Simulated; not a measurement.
# A two-dimensional sheet of ZnO of the antiPbO type: a line through a two-coordinate scan, part 2 of 2

Aim: follow the energy of a two-dimensional sheet of ZnO of the antiPbO type (4 atoms in the cell) along one coordinate, thickness: height of O3 above O4, all heights scaled alike, with the other held at lattice constant a of the sheet (both vectors scaled alike) = 3.576 Å.

DFT PBE+D3(BJ), scalar-relativistic, plane waves, PAW.

### 7 Grid point (3.576 Å, 1.112 Å)

File input.yaml:

```yaml
crystal:
  lattice:
    - [3.576, 0.0, 0.0]
    - [0.0, 3.576, 0.0]
    - [0.0, 0.0, 30.0]
  atoms:
    - { symbol: Zn, position: [0.0, 0.0, 0.5] }
    - { symbol: Zn, position: [0.5, 0.5, 0.5] }
    - { symbol: O, position: [0.0, 0.5, 0.5185333333] }
    - { symbol: O, position: [0.5, 0.0, 0.4814666667] }
  periodic: [true, true, false]
basis:
  ecutwfc: 420
kpoints:
  mp_grid: { grid: [8, 8, 1] }
hamiltonian:
  xc: pbe
  pseudopotentials: { kind: paw, paw: { folder: soft_1 } }
  dispersion: d3bj
scf:
  occupations: { method: gaussian, width: 0.02 }
output:
  forces: true
  stress: true
  eigenvalues: true
```

Launch:

```
$ dft run input.yaml --threads 1 --pin off --max-ram 3072MiB --backend cpu --events-out ev --progress --plain --runs-dir out
```

The log of the run:

```text
Warning: RAYON_NUM_THREADS=1 ignored (pool sized by the plan → 1); use --threads N
Engine: dft, x86_64-unknown-linux-gnu
Pseudopotentials: kind: paw
Pseudopotential: Zn, paw, valence charge 12, recommended cutoff 420 eV (normal), <dir>
Pseudopotential: O, paw, valence charge 6, recommended cutoff 420 eV (normal), <dir>
Functional definition: PBE
  parameter kappa = 0.804
  parameter beta = 0.06672455060314922
  exchange = pbe_x(kappa = kappa, mu = beta*pi^2/3)
  correlation = pbe_c(beta = beta)
Crystal: 4 atoms, lattice volume = 383.633 Å³
Basis set: ecut = 420 eV, 7457 PW (Γ), exchange–correlation on 48×48×432 points (8 copies of the dense FFT grid, shifted against one another)
Bands: 22, of which v1, the nominal top of the filled ones, is band 18 counted from 1 (17 counted from 0)
Symmetry: 16 space group operations
Space group: P4/nmm (ITA 129), of the structure as read, at distance tolerance 7.3e-5 Å
k-points: 15 of 64
Non-local potential: Zn, projectors of the file, l = 0: 2, l = 1: 2, l = 2: 3, l = 3: 1
Non-local potential: O, projectors of the file, l = 0: 2, l = 1: 2, l = 2: 1
PAW form: soft (Blöchl's): semilocal exchange-correlation on the pseudo side does not see the compensation charge
PAW one-centre angular grid: Zn, 590 points (default); XC on 64 Gauss nodes
PAW one-centre angular grid: O, 110 points (default); XC on 64 Gauss nodes
Initial density: superposition of atomic densities (neutral atoms: chi_scale 0, normalization atom)
Initial wavefunctions: pseudopotential atomic-orbital guess
Functional: x = pbe(κ = 0.804, μ = 0.2195149727645171), c = pbe(β = 0.06672455060314922)
SCF iter   1: F=—  HF=-7775.464213 eV  |F-HF|=—  |Δ(HF+E_count)|=         —  Δρ=5.78e-2  dr2=1.33e1  ethr=3.10e-3  ⟨swp⟩=13.5  Hψ=2915  notcnv=0
preconditioner: auto → Resta (q_TF=auto, 1.839 Å⁻¹)  ε∞=1.8  [insulator: Δε(μ)=3.447 eV  Ē_g=12.884 eV  σ=0.020 eV  W_gap=1.00  n_scr=36 (ndim 8)  ℏωp=11.4 eV  f_vac=0.840  D(μ)=0.00/eV (n_scr^D=0)  ε∞_Penn≈1.8  vacuum switching on, ρ_ref=1.2e-2 e/Å³]
SCF iter   2: F=—  HF=-7772.014487 eV  |F-HF|=—  |Δ(HF+E_count)|=    3.45e0  Δρ=3.21e-2  dr2=1.81e0  ethr=3.10e-3  ⟨swp⟩=5.6  Hψ=1273  notcnv=0
SCF iter   3: F=—  HF=-7771.565773 eV  |F-HF|=—  |Δ(HF+E_count)|=   4.49e-1  Δρ=7.76e-3  dr2=1.53e-1  ethr=3.10e-3  ⟨swp⟩=2.9  Hψ=828  notcnv=0
SCF iter   4: F=—  HF=-7771.555597 eV  |F-HF|=—  |Δ(HF+E_count)|=   1.02e-2  Δρ=5.98e-3  dr2=6.26e-2  ethr=4.24e-4  ⟨swp⟩=3.5  Hψ=1030  notcnv=0
SCF iter   5: F=—  HF=-7771.534360 eV  |F-HF|=—  |Δ(HF+E_count)|=   2.12e-2  Δρ=1.01e-3  dr2=3.03e-3  ethr=1.74e-4  ⟨swp⟩=3.3  Hψ=668  notcnv=0
SCF iter   6: F=—  HF=-7771.533671 eV  |F-HF|=—  |Δ(HF+E_count)|=   6.89e-4  Δρ=3.28e-4  dr2=5.61e-4  ethr=8.41e-6  ⟨swp⟩=4.1  Hψ=947  notcnv=0
SCF iter   7: F=—  HF=-7771.533559 eV  |F-HF|=—  |Δ(HF+E_count)|=   1.12e-4  Δρ=9.40e-5  dr2=3.94e-5  ethr=1.56e-6  ⟨swp⟩=2.6  Hψ=704  notcnv=0
SCF iter   8: F=—  HF=-7771.533692 eV  |F-HF|=—  |Δ(HF+E_count)|=   1.33e-4  Δρ=9.76e-6  dr2=2.47e-7  ethr=1.09e-7  ⟨swp⟩=3.2  Hψ=766  notcnv=0
SCF iter   9: F=-7771.533692 eV  HF=-7771.533692 eV  |F-HF|=4.01e-9  |Δ(HF+E_count)|=   9.87e-9  Δρ=9.21e-7  dr2=3.72e-9  ethr=2.78e-10  ⟨swp⟩=12.6  Hψ=2565  notcnv=0
SCF 1 converged in 9 iterations: F = -7771.533692 eV  dr2 = 3.72e-9
SCF converged after 9 iterations
Free energy (F): -7771.533692 eV
Harris-Foulkes:  -7771.533692 eV  (|F-HF|=4.01e-9)
Internal energy: -7771.533692 eV  (E = F + TS)
E sigma→0 (E₀):  -7771.533692 eV
Fermi energy:    -4.317201 eV
--- Per-component energies (eV) ---
  E_band       = -412.993613
  E_kinetic    = 642.947949
  E_local      = -67186.695800  (includes V_loc(G=0)·N_el)
  E_nonlocal   = 1758.789451
  E_hartree    = 32798.065608
  E_xc         = -301.859379
  E_vxc        = -287.292199  (∫ρ·V_xc dr)
  E_paw        = -4127.947681  (= ΣΔE_a)
  E_vpaw       = -936.867611  (= ΣTr[D̂ρ^β])
  E_aug_tail   = 0.001063  (compensation charges beyond the density's cutoff)
  E_ewald      = 28645.639062
  E_disp       = -0.473964  (pairwise vdW)
  E_smearing   = -0.000000  (= −TS)
  E_closure    = 0.000000  (closes the sum)
  Σ components = -7771.533692   (vs F -7771.533692, Δ=0.00e0)
--- Forces (eV/Å), atoms counted from 1 ---
  atom   1  Zn     0.00000000     0.00000000    -0.00000000
  atom   2  Zn     0.00000000     0.00000000     0.00000000
  atom   3  O      0.00000000     0.00000000     2.17532717
  atom   4  O      0.00000000     0.00000000    -2.17532717
  max |Σ_I F_I| component: 4.44e-16 eV/Å
--- 2D stress c σ (N/m, compression-positive) ---
       19.599138       0.000000       0.000000
        0.000000      19.599138       0.000000
        0.000000       0.000000       0.000000
  P = ½ c Tr σ = 19.5991 N/m
--- Band table (eV; the first three rows and the last of 15) ---
  k-point 0: bands = ["-24.7926", "-23.3848", "-11.8118", "-11.8118", "-11.5364", "-11.5001", "-11.5001", "-11.3734", "-11.1865", "-10.3277", "-10.0621", "-9.5483", "-9.4192", "-9.4192", "-7.3565", "-6.7023", "-6.7023", "-6.6833", "-3.1273", "-0.8451 (-0.8451°)", "0.0075", "0.2251"]
  k-point 1: bands = ["-24.7108", "-23.3985", "-11.9955", "-11.9098", "-11.8102", "-11.5737", "-11.3999", "-11.2196", "-10.8727", "-10.3276", "-10.1924", "-9.8734", "-9.7423", "-8.9835", "-7.4331", "-6.7700", "-6.7320", "-6.4478", "-2.7468", "-0.7532 (-0.7532°)", "0.1960", "0.3936"]
  k-point 2: bands = ["-24.4846", "-23.4577", "-12.2911", "-12.1684", "-12.0283", "-11.7462", "-11.1634", "-11.0143", "-10.9613", "-10.5042", "-10.1628", "-10.1558", "-9.9434", "-8.4232", "-7.7161", "-6.8359", "-6.7393", "-6.1572", "-1.8349", "-0.4931 (-0.4930°)", "0.7466", "0.9005"]
  k-point 14: bands = ["-23.5395", "-23.5395", "-13.7954", "-13.7954", "-12.2219", "-12.2219", "-11.2609", "-11.2609", "-10.3743", "-10.3743", "-10.2513", "-10.2513", "-8.9104", "-8.9104", "-7.4411", "-7.4411", "-6.0410", "-6.0410", "1.8587", "1.8587", "2.5514", "2.5514"]
  ° read free of the cell's end (the report's vacuum.weakly_bound_levels)
```

It took 7.1 s on 1 thread of Intel Xeon 6975P-C (Granite Rapids), shared host; peak memory 0.58 GiB.

This gives gap on the mesh 2.38 eV; ionisation potential 5.51 eV; electron affinity 3.13 eV.

### 8 Point (3.576 Å, 1.149 Å)

input.yaml: that of step 7 with these lines changed.

```diff
@@ -8,4 +8,4 @@
     - { symbol: Zn, position: [0.5, 0.5, 0.5] }
-    - { symbol: O, position: [0.0, 0.5, 0.5185333333] }
-    - { symbol: O, position: [0.5, 0.0, 0.4814666667] }
+    - { symbol: O, position: [0.0, 0.5, 0.51915] }
+    - { symbol: O, position: [0.5, 0.0, 0.48085] }
   periodic: [true, true, false]
```

Launch:

```
$ dft run input.yaml --threads 1 --pin off --max-ram 3072MiB --backend cpu --events-out ev --progress --plain --runs-dir out
```

The log of the run (excerpt; [...] marks lines left out):

```text
[...]
SCF converged after 9 iterations
Free energy (F): -7771.612611 eV
[...]
E sigma→0 (E₀):  -7771.612611 eV
Fermi energy:    -4.406228 eV
[...]
--- Forces (eV/Å), atoms counted from 1 ---
  atom   1  Zn     0.00000000     0.00000000     0.00000000
  atom   2  Zn     0.00000000     0.00000000     0.00000000
  atom   3  O      0.00000000     0.00000000     2.08935162
  atom   4  O      0.00000000     0.00000000    -2.08935162
[...]
--- 2D stress c σ (N/m, compression-positive) ---
       18.708308       0.000000       0.000000
        0.000000      18.708308       0.000000
        0.000000       0.000000       0.000000
  P = ½ c Tr σ = 18.7083 N/m
--- Band table (eV; the first three rows and the last of 15) ---
  k-point 0: bands = ["-24.7893", "-23.4107", "-11.8843", "-11.8843", "-11.5974", "-11.5304", "-11.5304", "-11.4550", "-11.2696", "-10.3851", "-10.1228", "-9.6161", "-9.4351", "-9.4351", "-7.4348", "-6.7206", "-6.7206", "-6.6893", "-3.2094", "-0.8726 (-0.8726°)", "-0.0006", "0.2165"]
[...]
  ° read free of the cell's end (the report's vacuum.weakly_bound_levels)
```

Run time: 6.5 s. Hardware: 1 thread of Intel Xeon 6975P-C (Granite Rapids), shared host; peak memory 0.57 GiB.

From the log: gap on the mesh 2.39 eV; ionisation potential 5.60 eV; electron affinity 3.21 eV.

### 9 Grid point (3.576 Å, 1.186 Å)

input.yaml: that of step 8 with these lines changed.

```diff
@@ -8,4 +8,4 @@
     - { symbol: Zn, position: [0.5, 0.5, 0.5] }
-    - { symbol: O, position: [0.0, 0.5, 0.51915] }
-    - { symbol: O, position: [0.5, 0.0, 0.48085] }
+    - { symbol: O, position: [0.0, 0.5, 0.5197666667] }
+    - { symbol: O, position: [0.5, 0.0, 0.4802333333] }
   periodic: [true, true, false]
```

Launch:

```
$ dft run input.yaml --threads 1 --pin off --max-ram 3072MiB --backend cpu --events-out ev --progress --plain --runs-dir out
```

The log of the run (excerpt; [...] marks lines left out):

```text
[...]
SCF converged after 9 iterations
Free energy (F): -7771.688223 eV
[...]
E sigma→0 (E₀):  -7771.688223 eV
Fermi energy:    -4.486626 eV
[...]
--- Forces (eV/Å), atoms counted from 1 ---
  atom   1  Zn     0.00000000     0.00000000     0.00000000
  atom   2  Zn     0.00000000     0.00000000     0.00000000
  atom   3  O      0.00000000     0.00000000     1.99662932
  atom   4  O      0.00000000     0.00000000    -1.99662932
[...]
--- 2D stress c σ (N/m, compression-positive) ---
       17.824889       0.000000       0.000000
        0.000000      17.824889       0.000000
        0.000000       0.000000       0.000000
  P = ½ c Tr σ = 17.8249 N/m
--- Band table (eV; the first three rows and the last of 15) ---
  k-point 0: bands = ["-24.7856", "-23.4365", "-11.9553", "-11.9553", "-11.6594", "-11.5609", "-11.5609", "-11.5365", "-11.3526", "-10.4437", "-10.1847", "-9.6851", "-9.4513", "-9.4513", "-7.5160", "-6.7417", "-6.7417", "-6.6977", "-3.2936", "-0.9037 (-0.9037°)", "-0.0087", "0.2067"]
[...]
  ° read free of the cell's end (the report's vacuum.weakly_bound_levels)
```

Wall time 7 s (1 thread of Intel Xeon 6975P-C (Granite Rapids), shared host); peak memory 0.58 GiB.

Read from this run: gap on the mesh 2.39 eV; ionisation potential 5.68 eV; electron affinity 3.29 eV.

### 10 What came out

The summary covers parts 1 to 2.

| thickness: height of O3 above O4, all heights scaled alike (Å) | step | energy (meV/atom) | slope (meV/atom per Å) | band gap on the k-mesh (eV) |
| --- | --- | --- | --- | --- |
| 0.963 | – | 125 | −612 | 2.256 |
| 1.000 | 3 | 103 | −598 | 2.310 |
| 1.037 | 5 | 81 | −582 | 2.344 |
| 1.075 | 6 | 59 | −564 | 2.362 |
| 1.112 | 7 | 39 | −544 | 2.380 |
| 1.149 | 8 | 19 | −522 | 2.394 |
| 1.186 | 9 | 0 | −499 | 2.386 |

Energies count from the lowest point of the line. Rows without a step come from runs not printed here or follow by symmetry. Slopes come from the forces (and the stress, where the cell changes), not from differences of energies.

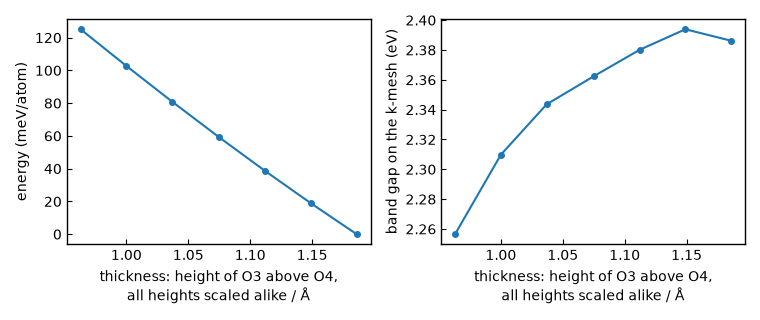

Energy and band gap on the k-mesh along the line.

| run | outcome |
| --- | --- |
| step 4, run with ecutrho_ratio 9 (against step 3) | 0.0 meV/atom |

**Reading.** Along this line the energy keeps falling to 1.186 Å, the edge of the range. The highest point computed, at 0.963 Å, lies 125 meV/atom above the lowest. This is one cut through a surface in two coordinates; the map's lowest point lies off it.

These are semilocal Kohn-Sham gaps, which aren't the measured quantity. Such gaps usually fall short of the measured ones.
